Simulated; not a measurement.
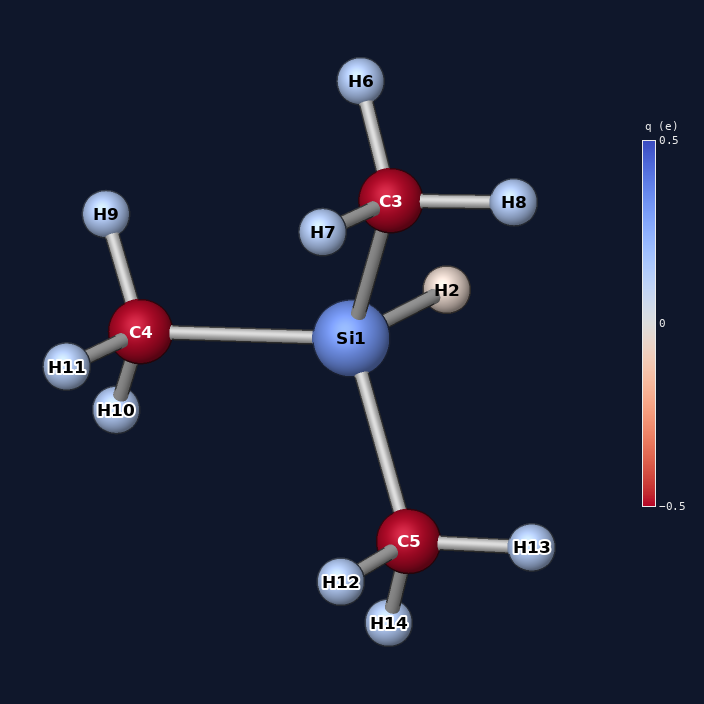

Atoms are coloured by their Mulliken charges. Computed geometry: PBE0-D4/def2-TZVP optimisation. Method: RKS PBE0-D4/def2-TZVP.

**Which atom carries the highest charge (most positive or least negative)?**

Si1 (0.32 e).

**And the lowest?**

C3, C4, C5 (−0.49 e).

List the Mulliken charges.

```json
{"atom": "Si1", "value (e)": "0.32"}
{"atom": "H2", "value (e)": "−0.05"}
{"atom": "C3", "value (e)": "−0.49"}
{"atom": "C4", "value (e)": "−0.49"}
{"atom": "C5", "value (e)": "−0.49"}
{"atom": "H6", "value (e)": "0.14"}
{"atom": "H7", "value (e)": "0.13"}
{"atom": "H8", "value (e)": "0.14"}
{"atom": "H9", "value (e)": "0.14"}
{"atom": "H10", "value (e)": "0.14"}
{"atom": "H11", "value (e)": "0.13"}
{"atom": "H12", "value (e)": "0.13"}
{"atom": "H13", "value (e)": "0.14"}
{"atom": "H14", "value (e)": "0.14"}
```

Mulliken values depend strongly on the basis set and can even reverse the polarity of a bond.

Run time: the PBE0-D4/def2-TZVP vibrational analysis behind this (14 atoms in its input) took 1.8 min of wall time on one NVIDIA H100 GPU, with 5 threads of AMD EPYC 7R13. The host and GPU were shared, and the program was a development build.
